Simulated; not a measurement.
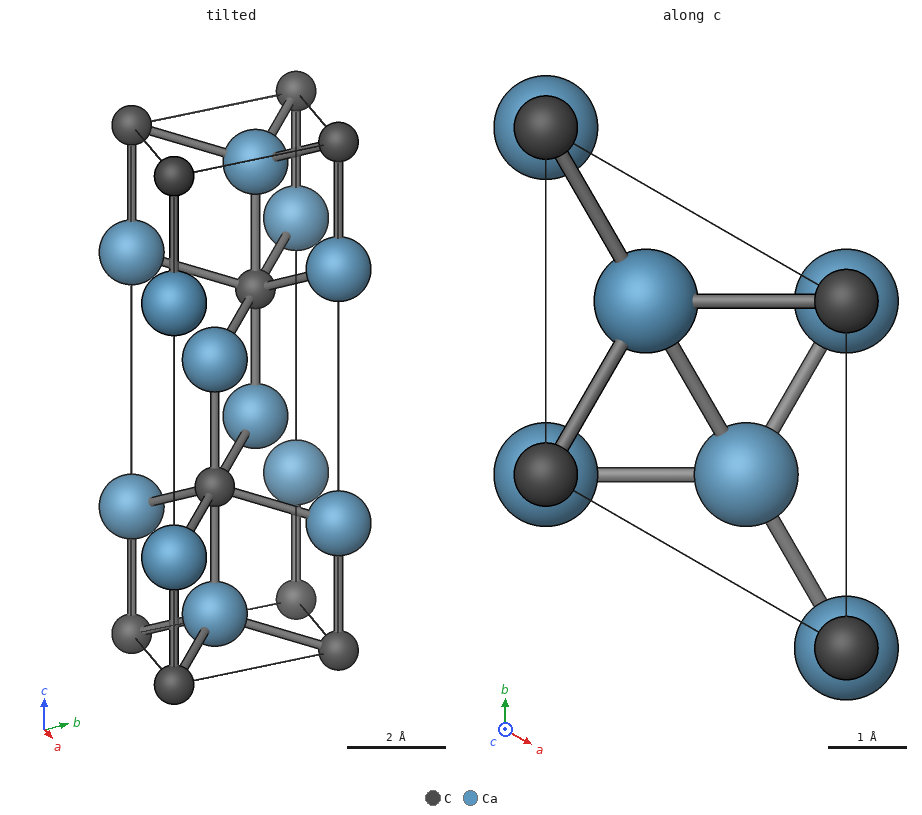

Ball-and-stick model, viewed slightly off an axis and along the c axis. Thin lines show the conventional unit cell, with boundary atoms drawn in all their periodic places.

Ca$_{2}$C, space group R-3m (No. 166), a = 4.473 Å, b = 4.473 Å, c = 10.711 Å, α = 90.00°, β = 90.00°, γ = 120.00°. The structure was taken from a structure type filled with these elements by a generator (whether the compound takes this form wasn't checked). The cell was then strained or its atoms displaced on purpose. It was run through an electronic-structure code as a DFT input.

This one geometry was computed with an electronic-structure code (DFT, plane waves, PAW) at three levels of theory: HSE06, r2SCAN and PBE. It was relaxed with r2SCAN and then strained.

**How does the band gap change with the level of theory?**

PBE: a gap of 0.20 eV, direct; r2SCAN: a gap of 0.40 eV, direct; HSE06: a gap of 0.81 eV, direct.

**Collect the results in a table.**

| level | cutoff (eV) | k-mesh of the run's cell | gap (eV) | pressure (GPa) |
| --- | --- | --- | --- | --- |
| HSE06 | 420 | 6×6×6 | 0.81 | -0.2 |
| r2SCAN | 500 | 8×8×8 | 0.40 | -0.5 |
| PBE | 420 | 8×8×8 | 0.20 | 0.2 |

Gaps are taken on the k-mesh, the band path or extra points of each run.

Wall-clock times with 3 atoms in the input: PBE single point, 1.5 s; r2SCAN single point, 3.7 s; HSE06 single point, 41 s. They ran on 4 threads (processor not recorded). This isn't a like-for-like benchmark. The program was a development build.
